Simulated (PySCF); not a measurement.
**doublet [HNO2]+: levels of theory compared**

Wanted: a comparison of 6 runs (UHF/STO-3G, UB3LYP/6-31G*, U-wB97X/def2-TZVP, UCAM-B3LYP/def2-TZVP, UM06-2X/def2-TZVP, USCS-MP2/def2-TZVP) of doublet [HNO2]+. 

Program for the calculation: PySCF 2.14.0.

1 further run of the same task is left out (set aside as unsound or not needed). Runs told in other sessions of the task aren't counted.

## Step 1: The structure to begin with

The species is [HNO2]+ (4 atoms), meant as a doublet with charge +1. SMILES of the parent species: `O=NO`. The coordinates come from a GFN2-xTB relaxation. That shape belongs to the parent species and isn't relaxed for this state.

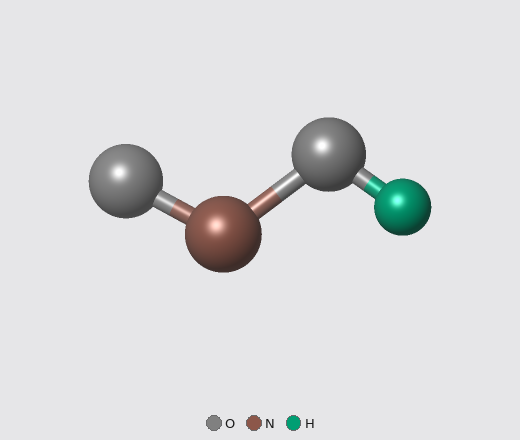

The structure, seen from a chosen angle (oxygen grey, nitrogen brown, hydrogen teal).

## Step 2: The energy at UHF/STO-3G (run 1)

Contents of input.py:

```python
from pyscf import gto, scf

mol = gto.Mole()
mol.atom = '''
O      0.802567     0.086342     2.780373
N      0.603408    -0.777471     0.731853
O     -0.675142     0.785956    -0.954992
H     -0.730814    -0.094826    -2.557234
'''
mol.verbose = 3
mol.charge = 1
mol.max_memory = 1860
mol.spin = 1
mol.basis = 'sto-3g'
mol.unit = 'bohr'
mol.build()

hf = scf.UHF(mol)
hf.conv_tol = 1e-10
hf.kernel()
if not hf.converged:
    hf = hf.newton().run(hf.mo_coeff, hf.mo_occ)

energy = hf.e_tot
print('Final energy', energy)
```

Launch:

```
$ OMP_NUM_THREADS=1 python input.py
```

Log:

```text
converged SCF energy = -201.622735758945  <S^2> = 0.96223869  2S+1 = 2.2020342
Final energy -201.6227357589446
```

Wall time 0.64 s (1 thread of Arm Neoverse V1, shared host); peak memory 0.1 GiB.

## Step 3: A single-point energy at UB3LYP/6-31G(d) (spherical functions) (run 2)

Contents of job.py:

```python
from pyscf import gto, dft

mol = gto.Mole()
mol.atom = 'O 0.424700 0.045690 1.471310; N 0.319310 -0.411420 0.387280; O -0.357270 0.415910 -0.505360; H -0.386730 -0.050180 -1.353230'
mol.spin = 1
mol.basis = '6-31g*'
mol.max_memory = 1860
mol.verbose = 4
mol.charge = 1
mol.build()

mf = dft.UKS(mol)
mf.xc = 'b3lyp'
mf.grids.level = 5
mf.conv_tol = 1e-10
mf.kernel()
if not mf.converged:
    mf = mf.newton().run(mf.mo_coeff, mf.mo_occ)

etot = mf.e_tot
print('Final energy', etot)
```

Launch:

```
$ OMP_NUM_THREADS=1 python job.py
```

Log:

```text
PySCF version 2.14.0

[INPUT] num. atoms = 4
[INPUT] num. electrons = 23
[INPUT] charge = 1
[INPUT] spin (= nelec alpha-beta = 2S) = 1
[INPUT] symmetry False subgroup None
[INPUT] Mole.unit = angstrom
[INPUT] Symbol           X                Y                Z      unit          X                Y                Z       unit  Magmom
[INPUT]  1 O      0.424700000000   0.045690000000   1.471310000000 AA    0.802566685103   0.086341586631   2.780372944334 Bohr   0.0
[INPUT]  2 N      0.319310000000  -0.411420000000   0.387280000000 AA    0.603408448835  -0.777471122169   0.731853133522 Bohr   0.0
[INPUT]  3 O     -0.357270000000   0.415910000000  -0.505360000000 AA   -0.675142452523   0.785955992468  -0.954991994310 Bohr   0.0
[INPUT]  4 H     -0.386730000000  -0.050180000000  -1.353230000000 AA   -0.730813784153  -0.094826456931  -2.557234083545 Bohr   0.0

nuclear repulsion = 69.8154170979386
number of shells = 20
number of NR pGTOs = 85
number of NR cGTOs = 44
basis = 6-31g*
ecp = {}

[... 95 lines left out ...]
converged SCF energy = -205.287085621821  <S^2> = 0.75730643  2S+1 = 2.0072931
Final energy -205.2870856218213
```

It took 9.9 s on 1 thread of Arm Neoverse V1, shared host; peak memory 0.27 GiB.

Runs 3 to 5 aren't shown in full; the table further down has their settings and results.

## Step 4: The energy at USCS-MP2/def2-TZVP (run 6)

Contents of job.py:

```python
from pyscf import gto, scf, mp

molecule = gto.M(
    atom='''
O      0.802567     0.086342     2.780373
N      0.603408    -0.777471     0.731853
O     -0.675142     0.785956    -0.954992
H     -0.730814    -0.094826    -2.557234
''',
    unit='bohr',
    max_memory=1860,
    charge=1,
    basis='def2-tzvp',
    spin=1,
    verbose=3,
)

mf = scf.UHF(molecule)
mf.conv_tol = 1e-10
mf.kernel()
if not mf.converged:
    mf = mf.newton().run(mf.mo_coeff, mf.mo_occ)

pt = mp.MP2(mf, frozen=3).run()
e_tot = mf.e_tot + 1.2 * pt.e_corr_os + pt.e_corr_ss / 3
print('E = %.10f Eh' % e_tot)
```

Launch:

```
$ OMP_NUM_THREADS=1 python job.py
```

Log:

```text
converged SCF energy = -204.352065496199  <S^2> = 0.8610118  2S+1 = 2.1080909
E(UMP2) = -204.970811783013  E_corr = -0.61874628681381
E(SCS-UMP2) = -204.952540914748  E_corr = -0.600475418548825
E = -204.9525409147 Eh
```

It took 5.7 s on 1 thread of Arm Neoverse V1, shared host; peak memory 0.25 GiB.

## Step 5: All runs side by side

| run | level | integration grid | frozen core orbitals | energy (Eh) | HOMO energy (eV) | LUMO energy (eV) | ⟨S²⟩ | wall time |
| --- | --- | --- | --- | --- | --- | --- | --- | --- |
| 1 | UHF/STO-3G | – | – | -201.622736 | -21.92 | -6.32 | 0.962 | 0.64 s |
| 2 | UB3LYP/6-31G* (spherical functions) | 5 | – | -205.287086 | -18.54 | -14.46 | 0.757 | 9.9 s |
| 3 | U-wB97X/def2-TZVP | 5 | – | -205.330330 | -21.29 | -11.72 | 0.760 | 42 s |
| 4 | UCAM-B3LYP/def2-TZVP | 5 | – | -205.310764 | -20.40 | -12.89 | 0.760 | 41 s |
| 5 | UM06-2X/def2-TZVP | 5 | – | -205.291800 | -20.47 | -13.00 | 0.761 | 72 s |
| 6 | USCS-MP2/def2-TZVP | – | 3 | -204.952541 | -23.38 | -8.07 | 0.861 | 5.7 s |

## Step 6: Summary of results

| quantity | value |
| --- | --- |
| run 6: total energy | -204.95254 Eh |
| run 6: HOMO energy (Hartree–Fock orbitals) (highest over α and β) | -23.38 eV |
| run 6: LUMO energy (Hartree–Fock orbitals) (lowest over α and β) | -8.07 eV |
| run 6: correlation energy (3 core orbitals frozen) | -600.5 mEh |
| run 6: ⟨S²⟩ of the reference determinant | 0.861 |

Totals of different functionals can't be ranked against each other. In run 1 the basis is minimal, so the values are rough. Spin contamination of the reference: run 1 ⟨S²⟩ = 0.96, run 6 ⟨S²⟩ = 0.86. All runs together took 2.9 min, the longest 72 s.
